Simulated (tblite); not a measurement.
**YN2H4F (SMILES [NH2][Y]([NH2])[F]): levels of theory compared**

Aim: a comparison of 3 runs (GFN2-xTB, GFN1-xTB, IPEA1-xTB) of YN2H4F. Input form: a Python script.

The results are computed with tblite 0.8.0.

3 further runs of the same task are left out: 3 set aside as unsound or not needed.

**1. The structure to begin with**

YN2H4F has 8 atoms, charge 0, and is taken as a singlet. SMILES: `[NH2][Y]([NH2])[F]`. The N3–H7 distance was set to 1.317 Å, away from the relaxed value.

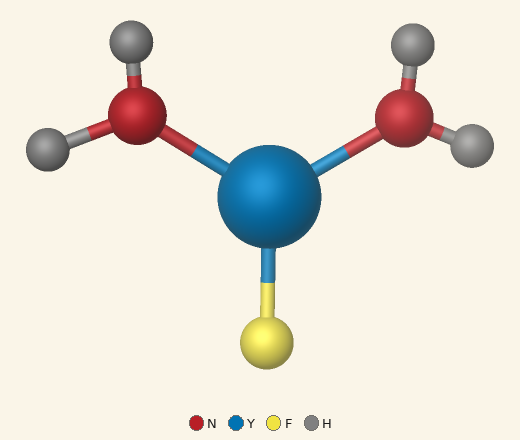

The structure, seen from a chosen angle (nitrogen red, yttrium blue, fluorine yellow, hydrogen grey).

**2. Energy and gradient at GFN2-xTB (run 1)**

Input file calc.py:

```python
# GFN2-xTB energy and gradient
import json
import numpy as np
from tblite.interface import Calculator

symbols = ["N", "Y", "N", "F", "H", "H", "H", "H"]
numbers = np.array([7, 39, 7, 9, 1, 1, 1, 1])
positions = np.array([
    [0.583076, 2.053514, -0.425152],
    [0.673876, -0.021386, 0.112748],
    [-1.151824, -1.148286, 0.111148],
    [2.423876, -0.887686, 0.599548],
    [1.352076, 2.711614, -0.473752],
    [-0.246624, 2.575014, -0.684852],
    [-1.307300, -2.422900, 0.405200],
    [-2.075924, -0.801086, -0.119852],
]) / 0.529177210903  # angstrom to bohr

tb = Calculator("GFN2-xTB", numbers, positions, charge=0, uhf=0)
tb.set("verbosity", 0)
tb.set("accuracy", 0.1)
tb.add("spin-polarization", 1.0)
wfn = tb.singlepoint()

print(f"Total energy: {wfn.get('energy'):.8f} Eh")
eps = np.atleast_2d(wfn.get("orbital-energies")) * 27.211386
occ = np.atleast_2d(wfn.get("orbital-occupations"))
filled = occ.sum(axis=0) if eps.shape[0] == 1 else occ[0]
homo = np.nonzero(filled > 0.5)[0].max()
print("  MO   occupation   energy/eV")
for i in range(max(0, homo - 4), min(eps.shape[1], homo + 5)):
    print(f"{i + 1:4d} {filled[i]:10.4f} {eps[0, i]:12.4f}")
mu = wfn.get("dipole") * 2.541746
print(f"dipole: {np.linalg.norm(mu):.4f} D, components " + " ".join(f"{c:.4f}" for c in mu))
q = wfn.get("charges")
g = wfn.get("gradient")
print("atom     charge      dE/dx        dE/dy        dE/dz   (Eh/bohr)")
for i, s in enumerate(symbols):
    print(f"{s:<2}{i + 1:<3} {q[i]:9.4f} {g[i, 0]:12.7f} {g[i, 1]:12.7f} {g[i, 2]:12.7f}")
print(f"gradient norm {np.linalg.norm(g):.6f} Eh/bohr")
out = {k: np.asarray(wfn.get(k)).tolist() for k in ("energy", "gradient", "charges", "dipole", "orbital-energies", "orbital-occupations")}
out.update(symbols=symbols, positions=(positions * 0.529177210903).tolist())
json.dump(out, open("results.json", "w"))
```

Command:

```
$ python calc.py
```

Output:

```text
Total energy: -13.82880123 Eh
  MO   occupation   energy/eV
   8     1.0000     -12.0748
   9     1.0000     -11.9129
  10     1.0000     -11.7026
  11     1.0000     -10.4245
  12     1.0000     -10.0495
  13     0.0000      -9.5203
  14     0.0000      -9.3330
  15     0.0000      -9.3220
  16     0.0000      -9.1301
dipole: 3.7237 D, components -3.1943 1.6828 -0.9114
atom     charge      dE/dx        dE/dy        dE/dz   (Eh/bohr)
N 1     -0.4221    0.0003736    0.0071052   -0.0017351
Y 2      0.5958    0.0072503    0.0012725    0.0008368
N 3     -0.3741   -0.0016467    0.0710087   -0.0179916
F 4     -0.4169    0.0042963   -0.0020717    0.0011844
H 5      0.1669   -0.0023617    0.0013049   -0.0006974
H 6      0.1612    0.0009904    0.0006303   -0.0000063
H 7      0.1199   -0.0104127   -0.0851658    0.0196493
H 8      0.1693    0.0015104    0.0059159   -0.0012401
gradient norm 0.115313 Eh/bohr
```

It took 0.37 s on 1 thread of Intel Xeon at 2.50GHz (Skylake/Cascade Lake), shared host.

**3. Energy and forces at GFN1-xTB (run 2)**

Input file script.py:

```python
"""GFN1-xTB energy and gradient"""
import json
import numpy as np
from tblite.interface import Calculator

symbols = ["N", "Y", "N", "F", "H", "H", "H", "H"]
numbers = np.array([7, 39, 7, 9, 1, 1, 1, 1])
positions = np.array([  # bohr
    [1.101854, 3.880579, -0.803421],
    [1.273441, -0.040414, 0.213063],
    [-2.176632, -2.169946, 0.210039],
    [4.580462, -1.677483, 1.132982],
    [2.555053, 5.124208, -0.895262],
    [-0.466052, 4.866071, -1.294183],
    [-2.470439, -4.578617, 0.765717],
    [-3.922928, -1.513833, -0.226487],
])

tb = Calculator("GFN1-xTB", numbers, positions, charge=0, uhf=0)
tb.set("verbosity", 0)
tb.set("accuracy", 0.1)
result = tb.singlepoint()

print(f"Energy: {result.get('energy') * 27.211386:.8f} eV")
eps = np.atleast_2d(result.get("orbital-energies")) * 27.211386
occ = np.atleast_2d(result.get("orbital-occupations"))
filled = occ.sum(axis=0) if eps.shape[0] == 1 else occ[0]
homo = np.nonzero(filled > 0.5)[0].max()
print("  MO   occupation   energy/eV")
for i in range(max(0, homo - 4), min(eps.shape[1], homo + 5)):
    print(f"{i + 1:4d} {filled[i]:10.4f} {eps[0, i]:12.4f}")
mu = result.get("dipole") * 2.541746
print(f"|mu|: {np.linalg.norm(mu):.4f} D, components " + " ".join(f"{c:.4f}" for c in mu))
q = result.get("charges")
g = result.get("gradient")
print("atom     charge      dE/dx        dE/dy        dE/dz   (Eh/bohr)")
for i, s in enumerate(symbols):
    print(f"{s:<2}{i + 1:<3} {q[i]:9.4f} {g[i, 0]:12.7f} {g[i, 1]:12.7f} {g[i, 2]:12.7f}")
print(f"gradient norm {np.linalg.norm(g):.6f} Eh/bohr")
out = {k: np.asarray(result.get(k)).tolist() for k in ("energy", "gradient", "charges", "dipole", "orbital-energies", "orbital-occupations")}
out.update(symbols=symbols, positions=(positions * 0.529177210903).tolist())
json.dump(out, open("results.json", "w"))
```

Command:

```
$ python script.py
```

Output:

```text
Energy: -399.32206315 eV
  MO   occupation   energy/eV
   8     2.0000     -12.4632
   9     2.0000     -12.2983
  10     2.0000     -12.0708
  11     2.0000     -10.6992
  12     2.0000     -10.3397
  13     0.0000      -9.1392
  14     0.0000      -8.8006
  15     0.0000      -8.7581
  16     0.0000      -8.4831
|mu|: 3.7962 D, components -3.2228 1.7732 -0.9383
atom     charge      dE/dx        dE/dy        dE/dz   (Eh/bohr)
N 1     -0.6478   -0.0011194    0.0121852   -0.0032471
Y 2      0.9006   -0.0023550    0.0053659   -0.0016566
N 3     -0.5965   -0.0059355    0.0814389   -0.0212607
F 4     -0.4706    0.0130271   -0.0065301    0.0036393
H 5      0.2191   -0.0013155   -0.0019036    0.0002707
H 6      0.2139    0.0014406   -0.0013732    0.0005682
H 7      0.1619   -0.0089622   -0.0953818    0.0224213
H 8      0.2195    0.0052199    0.0061988   -0.0007350
gradient norm 0.131526 Eh/bohr
```

It took 0.32 s on 1 thread of Intel Xeon at 2.50GHz (Skylake/Cascade Lake), shared host.

**4. Energy and forces at IPEA1-xTB (run 3)**

Input file calc.py:

```python
# IPEA1-xTB energy and gradient
import json
import numpy as np
from tblite.interface import Calculator

symbols = ["N", "Y", "N", "F", "H", "H", "H", "H"]
numbers = np.array([7, 39, 7, 9, 1, 1, 1, 1])
positions = np.array([
    [0.583076, 2.053514, -0.425152],
    [0.673876, -0.021386, 0.112748],
    [-1.151824, -1.148286, 0.111148],
    [2.423876, -0.887686, 0.599548],
    [1.352076, 2.711614, -0.473752],
    [-0.246624, 2.575014, -0.684852],
    [-1.307300, -2.422900, 0.405200],
    [-2.075924, -0.801086, -0.119852],
]) / 0.52917721  # angstrom to bohr

tb = Calculator("IPEA1-xTB", numbers, positions, charge=0, uhf=0)
tb.set("verbosity", 0)
tb.set("accuracy", 0.1)
tb.add("spin-polarization", 1.0)
res = tb.singlepoint()

print(f"total energy: {res.get('energy') * 2625.4996:.8f} kJ/mol")
eps = np.atleast_2d(res.get("orbital-energies")) * 27.211386
occ = np.atleast_2d(res.get("orbital-occupations"))
filled = occ.sum(axis=0) if eps.shape[0] == 1 else occ[0]
homo = np.nonzero(filled > 0.5)[0].max()
print("  MO   occupation   energy/eV")
for i in range(max(0, homo - 4), min(eps.shape[1], homo + 5)):
    print(f"{i + 1:4d} {filled[i]:10.4f} {eps[0, i]:12.4f}")
mu = res.get("dipole") * 2.541746
print(f"|mu|: {np.linalg.norm(mu):.4f} D, components " + " ".join(f"{c:.4f}" for c in mu))
q = res.get("charges")
g = res.get("gradient")
print("atom     charge      dE/dx        dE/dy        dE/dz   (Eh/bohr)")
for i, s in enumerate(symbols):
    print(f"{s:<2}{i + 1:<3} {q[i]:9.4f} {g[i, 0]:12.7f} {g[i, 1]:12.7f} {g[i, 2]:12.7f}")
print(f"gradient norm {np.linalg.norm(g):.6f} Eh/bohr")
out = {k: np.asarray(res.get(k)).tolist() for k in ("energy", "gradient", "charges", "dipole", "orbital-energies", "orbital-occupations")}
out.update(symbols=symbols, positions=(positions * 0.529177210903).tolist())
json.dump(out, open("results.json", "w"))
```

Command:

```
$ python calc.py
```

Output:

```text
total energy: -42793.47631893 kJ/mol
  MO   occupation   energy/eV
   8     1.0000     -12.8455
   9     1.0000     -12.6420
  10     1.0000     -12.4699
  11     1.0000     -10.8224
  12     1.0000     -10.2685
  13     0.0000      -9.1683
  14     0.0000      -8.7019
  15     0.0000      -8.6002
  16     0.0000      -8.3424
|mu|: 4.2636 D, components -3.5544 2.0961 -1.0729
atom     charge      dE/dx        dE/dy        dE/dz   (Eh/bohr)
N 1     -0.4316   -0.0031767    0.0419492   -0.0110878
Y 2      0.6929   -0.0029331    0.0072240   -0.0021914
N 3     -0.4156   -0.0260169    0.1112738   -0.0318268
F 4     -0.4325    0.0215278   -0.0108130    0.0060234
H 5      0.1538   -0.0131326   -0.0154396    0.0018741
H 6      0.1531    0.0134290   -0.0129362    0.0053350
H 7      0.1249   -0.0104728   -0.1261768    0.0298686
H 8      0.1551    0.0207753    0.0049187    0.0020048
gradient norm 0.186600 Eh/bohr
```

It took 0.35 s on 1 thread of Intel Xeon at 2.50GHz (Skylake/Cascade Lake), shared host.

**5. Overview of the runs**

| run | level | spin polarization | energy (Eh) | dipole moment (D) | HOMO energy (eV) | LUMO energy (eV) | wall time |
| --- | --- | --- | --- | --- | --- | --- | --- |
| 1 | GFN2-xTB | 1 | -13.828801 | 3.72 | -10.05 | -9.52 | 0.37 s |
| 2 | GFN1-xTB | – | -14.674815 | 3.80 | -10.34 | -9.14 | 0.32 s |
| 3 | IPEA1-xTB | 1 | -16.299175 | 4.26 | -10.27 | -9.17 | 0.35 s |

**6. What came out**

| quantity | value |
| --- | --- |
| run 3: total energy | -16.29917 Eh |
| run 3: dipole moment | 4.26 D |
| run 3: HOMO energy | -10.27 eV |
| run 3: LUMO energy | -9.17 eV |
| run 3: HOMO–LUMO gap | 1.10 eV |
| run 3: largest force on an atom | 6.689 eV/Å |

In words: The dipole moment (its size) runs from 3.72 D (GFN2-xTB) to 4.26 D (IPEA1-xTB). The HOMO–LUMO gap runs from 0.53 eV (GFN2-xTB) to 1.20 eV (GFN1-xTB). Force-field and semi-empirical energies have zeros of their own, so their totals don't compare. All runs together took 1 s, the longest 0.37 s.
